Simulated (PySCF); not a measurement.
**C$_{4}$H$_{9}$FOSi: density, localisation and related maps**

```xyz
16

C    -2.0189   -1.0874    0.6652
C    -0.9079   -0.1418    0.3320
C     0.3552   -0.5361    0.1985
O     1.3568    0.3081   -0.1229
Si    2.9770    0.1574   -0.0606
C    -1.2935    1.2990    0.1545
F    -2.0016    1.7570    1.2468
H    -1.6384   -2.0900    0.8363
H    -2.7436   -1.1178   -0.1482
H    -2.5385   -0.7447    1.5590
H     0.6298   -1.5769    0.3229
H     3.4305    0.0396    1.3263
H     3.3415    1.4095   -0.7017
H     3.4094   -1.0322   -0.7983
H    -0.4100    1.9347    0.0554
H    -1.9553    1.4305   -0.7107
```

Geometry: GFN2-xTB.

Method: PySCF 2.14.0, PBE0/def2-SVPD, SCF density, gas phase.

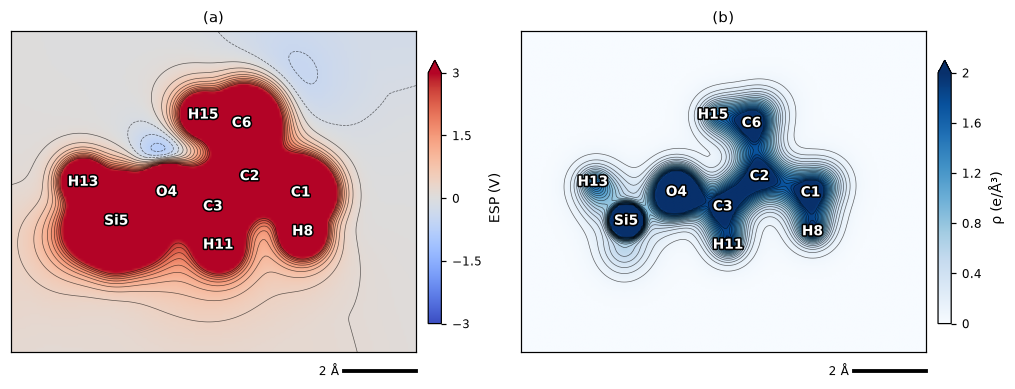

Figure 1. (a) electrostatic potential; (b) electron density on the plane of atoms C2, C1 and H8.

### What does the map show?

Atoms in the plane: C, O, Si and H. C–C (1.33 Å): the density is about 2.3 e/Å³ at the midpoint. C–O (1.35 Å): ρ is about 2.3 e/Å³ halfway, with its minimum of 1.9 e/Å³ about 0.5 Å from C. Si–O (1.63 Å): ρ at the midpoint is about 1.1 e/Å³. C–H (1.08 Å): ρ is about 2 e/Å³ halfway. C–C (1.50 Å): ρ is about 1.7 e/Å³ halfway. In this plane, outside the dense part of the molecule, the potential is most negative (−0.8 V) near O4.

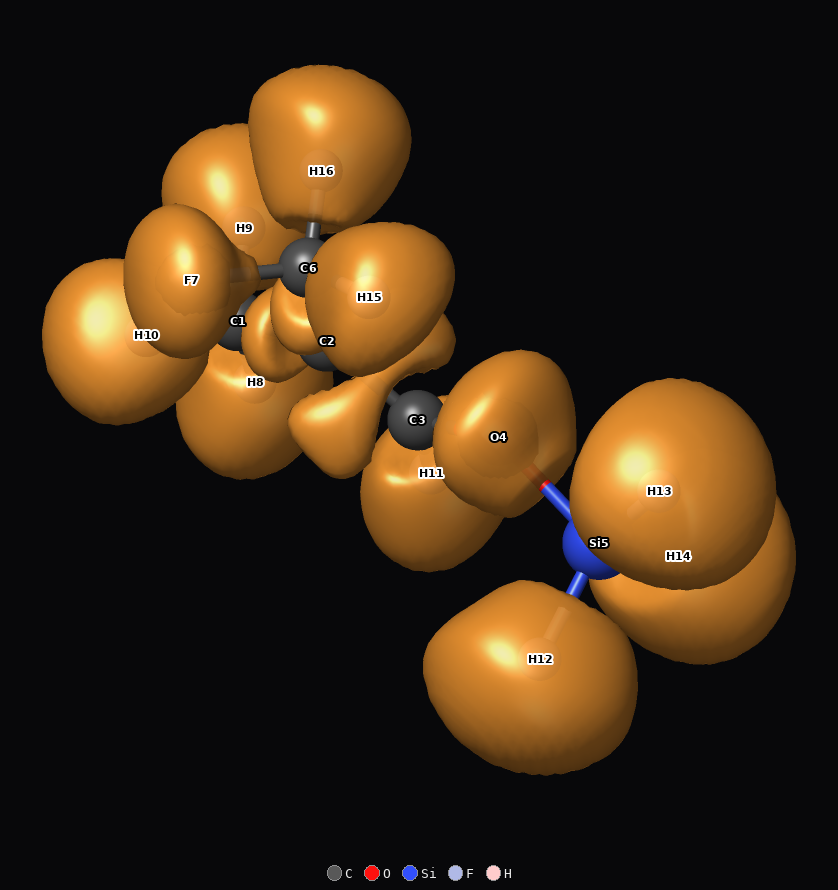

Figure 2. Isosurface of the electron localisation function at 0.75 (orange), seen at an oblique angle. Core shells and regions of very low density are left out.

### What do the ELF domains correspond to?

The surface consists of three regions between bonded C–C atoms (shared pairs), nine regions around hydrogen nuclei, one region on F in which the atom's valence shell and bonds are merged and one region on O in which the atom's valence shell and bonds are merged.


C–C (1.33 Å): the ELF peaks at about 0.95 between the atoms (a short, multiple covalent bond). C–O (1.35 Å): the ELF peaks at about 0.90 between the atoms: a shared but strongly polarised pair.

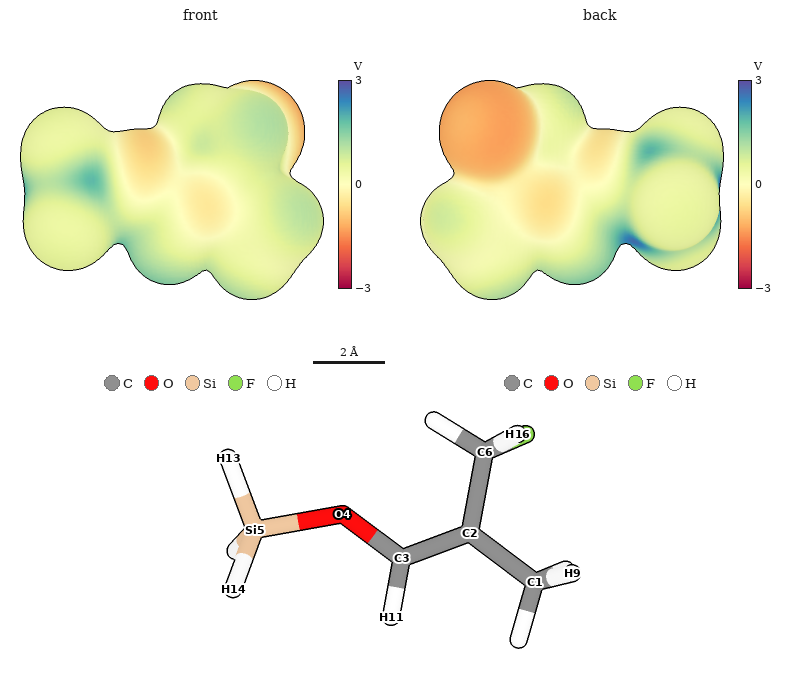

Figure 3. The electrostatic potential painted on the density surface at 0.004 e/bohr³, seen from the front and from behind; red is negative and blue positive. The bare structure is drawn below in the same view.

### Which sites attract a positive test charge, and which a negative one?

A positive charge is drawn to the negative regions and a negative charge to the positive ones. The most negative region (about −1.3 V) lies over F7, the most positive (about +2.7 V) over Si5.

Time and hardware: the TDDFT PBE0/def2-SVPD run behind this (16 atoms in its input) took 40 s (wall time) on one thread of AMD EPYC 7R43, with a peak memory of 0.85 GiB. The host was shared with other jobs, which can slow a run.
